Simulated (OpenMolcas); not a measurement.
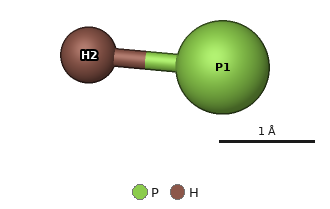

The starting structure (ball-and-stick view, seen at a tilt; atoms are numbered from 1 in the order of the input). Bond lengths as drawn: H–P 1.43 Å.

Run report: PH, geometry relaxation (part 1 of 4)

The run: geometry relaxation of PH, multiplicity 3, SMILES [PH]. Method and program: HF/3-21G, UHF (OpenMolcas 26.06).

The geometry comes from this level: PBE0-D4/def2-TZVP.

### The program's output
```
--- Start Module: gateway ---

                                              &GATEWAY

                       available to each process: 1.9 GB of memory, 1 thread

 Basis Set     1 Label: P.3-21G
 Basis set is read from library:.
 basistype.tbl is not found

 Basis Set     2 Label: H.3-21G
 Basis set is read from library:.
 basistype.tbl is not found

++    Symmetry information:
      ---------------------

                    Character Table for C1

                             E
                    a        1  x, y, xy, Rz, z, xz, Ry, yz, Rx, I
--

++    Basis set information:
      ----------------------

      Basis set label: P.3-21G.........

      Electronic valence basis set:
      ------------------
      Associated Effective Charge  15.000000 au
      Associated Actual Charge     15.000000 au
      Nuclear Model: Point charge

      Shell  nPrim  nBasis  Cartesian Spherical Contaminant
         s       9       4        X
         p       6       3        X

      Basis set label: H.3-21G.........

      Electronic valence basis set:
      ------------------
      Associated Effective Charge   1.000000 au
      Associated Actual Charge      1.000000 au
      Nuclear Model: Point charge

      Shell  nPrim  nBasis  Cartesian Spherical Contaminant
         s       3       2        X
--

++    Molecular structure info:
      -------------------------

                    ************************************************
                    **** Cartesian Coordinates / bohr, angstrom ****
                    ************************************************

     Center  Label                x              y              z                     x              y              z
        1      P1               0.000000       0.000000      -0.027609              0.000000       0.000000      -0.014610
        2      H2               0.000000       0.000000       2.671468              0.000000       0.000000       1.413680
--

            Nuclear Potential Energy              5.55745553 au

--- Stop Module: gateway /rc=_RC_ALL_IS_WELL_ ---

>>> EXPORT MOLCAS_MAXITER = 50

--- Start Module: seward ---

                                              &SEWARD

                       available to each process: 1.9 GB of memory, 1 thread

               SEWARD will generate:
                  Multipole Moment integrals up to order  2
                  Kinetic Energy integrals
                  Nuclear Attraction integrals (point charge)
                  One-Electron Hamiltonian integrals
                  Velocity integrals
                  Orbital angular momentum around (  0.0000   0.0000   0.0574 )
                  Velocity quadrupole around (  0.0000   0.0000   0.0574 )
                  Two-Electron Repulsion integrals

                   Integrals are discarded if absolute value <: 1.00E-14
                   Integral cutoff threshold is set to       <: 1.00E-16

            Nuclear Potential Energy              5.55745553 au

      Basis set specifications :
      Symmetry species         a
      Basis functions           15

--- Stop Module: seward /rc=_RC_ALL_IS_WELL_ ---
--- Module seward spent 1 second ---

--- Start Module: scf ---

                                                &SCF

                       available to each process: 1.9 GB of memory, 1 thread

++    Input section:
      --------------

      Header of the integral files:

      Cartesian coordinates in angstrom:
      -----------------------------------------------------
      No.  Label        X            Y            Z
      -----------------------------------------------------
       1   P1         0.00000000   0.00000000  -0.01461000
       2   H2         0.00000000   0.00000000   1.41368000
      -----------------------------------------------------
      Nuclear repulsion energy =    5.55745553
--

++    Orbital specifications:
      -----------------------

      Symmetry species               1
                                     a
      Frozen orbitals                0
      Start temperature = 0.500
      End temperature   = 0.010
      Temperature Factor= 0.460
      Deleted orbitals               0
      Total number of orbitals      15
      Number of basis functions     15
--

      Molecular charge                           0.000

++    Optimization specifications:
      ----------------------------

      SCF Algorithm: Conventional USCF
      D(i)-D(i-1) density differences are used
      Number of density matrices in core                 5
      Maximum number of NDDO SCF iterations            400
      Maximum number of HF SCF iterations              400
      Threshold for SCF energy change             1.00E-09
      Threshold for density matrix                1.00E-04
      Threshold for Fock matrix                   1.50E-04
      Threshold for linear dependence             1.00E-09
      Threshold at which DIIS is turned on        1.50E-01
      Maximum depth in the DIIS procedure                5
      Maximum depth in the BFGS Hessian update          30
      Threshold at which QNR/C2DIIS is turned on  7.50E-02
      Threshold for Norm(delta) (QNR/C2DIIS)      1.00E-03
      All orbitals punched on: UHFORB
--

      Input vectors read from INPORB
      Orbital file label: *Guess orbitals

++ Convergence information
                               UHF SCF        iterations: Energy and convergence statistics

Iter     Tot. SCF        One-elec.       Two-elec.     Energy      Max Dij or  Max Fij      DNorm      TNorm      AccCon     Time
         Energy          Energy          Energy        Change      Delta Norm                                                in Sec.
   1  -338.363376166  -479.327677394   135.406845698   0.00E+00    6.20E-02*   1.28E+00*    5.82E+00   6.08E+01   None         0.
   2  -338.662079278  -479.856517896   135.636983089  -2.99E-01*   4.61E-02*   5.17E-02*    2.66E+00   6.08E+01   EDIIS        0.
   3  -339.236652369  -480.752846722   135.958738824  -5.75E-01*   1.81E-02*   3.14E-02*    2.00E+00   6.09E+01   EDIIS        0.
   4  -339.488466443  -481.143540206   136.097618234  -2.52E-01*   6.24E-02*   2.89E-02*    1.84E+00   6.10E+01   EDIIS        0.
   5  -339.550864927  -481.176051786   136.067731330  -6.24E-02*   3.81E-02*   1.78E-02*    2.64E-01   6.10E+01   EDIIS        0.
   6  -339.552240067  -481.198311861   136.088616264  -1.38E-03*   1.84E-02*   8.57E-03*    1.09E-01   6.10E+01   EDIIS        0.

       Fermi aufbau procedure completed!
      nOcc(alpha)=    9
      nOcc(beta) =    7

   7  -339.552599907  -481.192707460   136.082652024  -3.60E-04*   7.80E-03*   1.03E-02*    4.50E-02   6.10E+01   c2DIIS       0.
   8  -339.552825614  -481.193341682   136.083060539  -2.26E-04*   7.74E-03*   1.74E-03*    3.08E-02   6.10E+01   QNRc2DIIS    0.
   9  -339.552843600  -481.193500266   136.083201136  -1.80E-05*   1.78E-02*   1.17E-03*    1.75E-02   6.10E+01   QNRc2DIIS    0.
  10  -339.552861327  -481.195394737   136.085077881  -1.77E-05*   2.84E-03*   4.01E-04*    3.77E-02   6.10E+01   QNRc2DIIS    0.
  11  -339.552862222  -481.194952930   136.084635179  -8.95E-07*   1.59E-04    3.68E-05     4.30E-03   6.10E+01   QNRc2DIIS    0.
  12  -339.552862230  -481.195131941   136.084814181  -7.83E-09*   8.05E-05    1.82E-05     2.84E-04   6.10E+01   QNRc2DIIS    0.
  13  -339.552862231  -481.195155724   136.084837963  -1.38E-09*   5.73E-06    1.42E-06     1.95E-04   6.10E+01   QNRc2DIIS    0.
  14  -339.552862231  -481.195159997   136.084842236  -1.06E-11    2.25E-06    3.82E-07     1.30E-05   6.10E+01   QNRc2DIIS    0.

       Convergence after  14 Iterations
--

 *****************************************************************************************************************************
 *                                             SCF/KS-DFT Program, Final results                                             *
 *                                                       Final Results                                                       *
 *****************************************************************************************************************************

::    Total SCF energy                               -339.5528622313
      One-electron energy                            -481.1951599969
      Two-electron energy                             136.0848422361
      Nuclear repulsion energy                          5.5574555295
      Kinetic energy (interpolated)                   339.3040144719
      Virial theorem                                    1.0007334065
      Total spin, S(S+1)                                2.0107685218
      Total spin, S                                     1.0035852227
      Max non-diagonal density matrix element           0.0000012172
      Max non-diagonal Fock matrix element              0.0000002213

      No orbitals printed
      No orbitals printed

++    Molecular charges:
      ------------------

      Mulliken charges per centre
      ---------------------------

                            P1                      H2
                     alpha        beta       alpha        beta
      Total        8.5175      6.3743      0.4825      0.6257
      Total             14.8918                  1.1082

      Charge            0.1082                 -0.1082

      Total electronic charge=   16.000000

      Total            charge=   -0.000000
--

++    Molecular orbitals:
      -------------------

      Title: Natural orbitals

      Molecular orbitals for symmetry species 1: a

          Orbital            1         2         3         4         5         6         7         8         9        10
          Energy          -79.3936   -7.4639   -5.3465   -5.3457   -5.3457   -0.4663   -0.7614   -0.1615   -0.1615    0.2540
          Occ. No.          2.0000    2.0000    2.0000    2.0000    2.0000    1.9997    1.9949    1.0000    1.0000    0.0051

        1 P1     1s         0.9865   -0.2983    0.0073    0.0000    0.0000    0.0440   -0.0545   -0.0000   -0.0000    0.0194
        2 P1     1s         0.0506    1.0003   -0.0172    0.0000    0.0000   -0.2477    0.2969    0.0000   -0.0000   -0.1214
        3 P1     1s        -0.0141    0.1140    0.0026    0.0000   -0.0000    0.2768   -0.3668   -0.0000    0.0000    0.0539
        4 P1     1s         0.0067   -0.0539   -0.0018   -0.0000    0.0000    0.5700   -0.3403    0.0000    0.0000    0.7985
        5 P1     2px       -0.0000   -0.0000   -0.0000    0.9734    0.0116    0.0000   -0.0000    0.0819   -0.2397    0.0000
        6 P1     2px       -0.0000    0.0000   -0.0000    0.0863    0.0010   -0.0000   -0.0000   -0.1697    0.4970   -0.0000
        7 P1     2px        0.0000   -0.0000    0.0000   -0.0251   -0.0003    0.0000    0.0000   -0.1931    0.5655   -0.0000
        8 P1     2py       -0.0000    0.0000    0.0000   -0.0116    0.9734   -0.0000    0.0000   -0.2397   -0.0819    0.0000
        9 P1     2py       -0.0000   -0.0000    0.0000   -0.0010    0.0863    0.0000   -0.0000    0.4970    0.1697   -0.0000
       10 P1     2py        0.0000   -0.0000   -0.0000    0.0003   -0.0251   -0.0000    0.0000    0.5655    0.1931    0.0000
       11 P1     2pz       -0.0023    0.0140    0.9751    0.0000   -0.0000    0.1582    0.0950   -0.0000   -0.0000   -0.1759
       12 P1     2pz       -0.0002    0.0045    0.0830    0.0000   -0.0000   -0.3320   -0.1975    0.0000    0.0000    0.3999
       13 P1     2pz        0.0008   -0.0056   -0.0324   -0.0000    0.0000   -0.2350   -0.0749   -0.0000    0.0000    1.0129
       14 H2     1s         0.0010   -0.0046   -0.0093   -0.0000    0.0000   -0.1782   -0.2324    0.0000    0.0000   -0.4092
       15 H2     1s        -0.0012    0.0120    0.0062    0.0000   -0.0000   -0.3540   -0.2613    0.0000   -0.0000   -1.2210

          Orbital           11        12        13        14        15
          Energy            0.7644    0.6392    0.6392    0.5758    1.0214
          Occ. No.          0.0003    0.0000    0.0000    0.0000    0.0000

        1 P1     1s         0.0137   -0.0000   -0.0000   -0.0657   -0.0168
        2 P1     1s        -0.0373   -0.0000   -0.0000    0.2439    0.0630
        3 P1     1s         0.4799    0.0000    0.0000   -1.7857   -0.4354
        4 P1     1s        -1.0342   -0.0000   -0.0000    1.7470    1.0039
        5 P1     2px        0.0000   -0.0383    0.3452    0.0000    0.0000
        6 P1     2px       -0.0000    0.1417   -1.2775   -0.0000   -0.0000
        7 P1     2px        0.0000   -0.1309    1.1803    0.0000    0.0000
        8 P1     2py        0.0000    0.3452    0.0383    0.0000    0.0000
        9 P1     2py       -0.0000   -1.2775   -0.1417   -0.0000   -0.0000
       10 P1     2py        0.0000    1.1803    0.1309    0.0000    0.0000
       11 P1     2pz       -0.3269    0.0000    0.0000   -0.0516   -0.1003
       12 P1     2pz        1.2066   -0.0000   -0.0000    0.1651    0.4273
       13 P1     2pz       -1.6927    0.0000    0.0000   -0.0256    0.1190
       14 H2     1s        -0.4847   -0.0000    0.0000   -0.3016    1.1436
       15 H2     1s         1.2876    0.0000   -0.0000    0.0110   -1.6660
--

++    Molecular properties:
      ---------------------

      Charge (e):
                      =   -0.0000
      Dipole Moment (debye):
      Origin of the operator (angstrom)=    0.0000    0.0000    0.0304
                   X= -2.7223E-16               Y=  1.5795E-16               Z=  8.5215E-01           Total=  8.5215E-01
      Quadrupole Moment (debye*angstrom):
      Origin of the operator (angstrom)=    0.0000    0.0000    0.0304
                  XX= -1.4297E+01              XY=  3.7551E-16              XZ=  1.5752E-16              YY= -1.4297E+01
                  YZ=  1.8377E-16              ZZ= -1.4933E+01
      In traceless form (debye*angstrom)
                  XX=  3.1805E-01              XY=  5.6326E-16              XZ=  2.3627E-16              YY=  3.1805E-01
                  YZ=  2.7566E-16              ZZ= -6.3609E-01
--

--- Stop Module: scf /rc=_RC_ALL_IS_WELL_ ---
--- Module scf spent 1 second ---

--- Start Module: slapaf ---

                                              &SLAPAF

                       available to each process: 1.9 GB of memory, 1 thread

--- Stop Module: slapaf /rc=_RC_INVOKED_OTHER_MODULE_ ---

--- Start Module: alaska ---

                                              &ALASKA

                       available to each process: 1.9 GB of memory, 1 thread

                     Threshold for contributions to the gradient: 1.000E-07

                    ********************************************
                    * Symmetry Adapted Cartesian Displacements *
                    ********************************************

           Irreducible representation : a
           Basis function(s) of irrep: x, y, xy, Rz, z, xz, Ry, yz, Rx, I

 Basis Label        Type   Center Phase
   1   P1           x         1     1
   2   P1           y         1     1
   3   P1           z         1     1
   4   H2           x         2     1
   5   H2           y         2     1
   6   H2           z         2     1

                     No automatic utilization of translational and rotational invariance of the energy is employed.

 Conventional ERI gradients!

 **************************************************
 *              Molecular gradients               *
 **************************************************

  Irreducible representation: a
 ------------------------------------------------------------------------------------------
                              X                       Y                       Z
 ------------------------------------------------------------------------------------------
  P1               -2.79521166836855E-17   -2.30220257360116E-17    4.53951126570162E-03
  H2                2.79521166836855E-17    2.30220257360116E-17   -4.53951126570162E-03
 ------------------------------------------------------------------------------------------

--- Stop Module: alaska /rc=_RC_ALL_IS_WELL_ ---

--- Start Module: slapaf ---

                                              &SLAPAF

                       available to each process: 1.9 GB of memory, 1 thread

++       Slapaf input parameters:
         ------------------------

 Maximum number of iterations:                50
 Convergence test a la Schlegel.
 Convergence criterion on gradient/para.<=: 3.0E-04
 Convergence criterion on step/parameter<=: 3.0E-04
 Convergence criterion on energy change <=: 0.0E+00
 Parameters for step-restricted optimization
 Maximum step length (initial seed):       3.00E-01

 -RFO activated with parameters:
   Maximum number of data points used in RFO:      5
 Line search is performed

 -Optimization for minimum.
  Optimization method: RS-RFO.

 -Initial Hessian guessed by Hessian Model Function (HMF).
  HMF augmented with weak interactions.

 -Hessian update method: Broyden-Fletcher-Goldfarb-Shanno
  Maximum number of points in Hessian update:  5

 -Relaxation will be done on non-redundant internal coordinates, based on
  force constant weighted redundant internal coordinates.

--

 ******************************************
 * Statistics of the internal coordinates *
 ******************************************
 Translations and Rotations:         0
 Bonds                     :         1
 Angles                    :         0
 Torsions                  :         0
 Out-of-plane angles       :         0
```

Time and hardware: the OpenMolcas run behind this (2 atoms in its input) took 18 s of wall time on one thread of AMD EPYC 7R43 (Zen 3). Launch command: `pymolcas mol.input > mol.log`. The host was shared, so the time is rough.
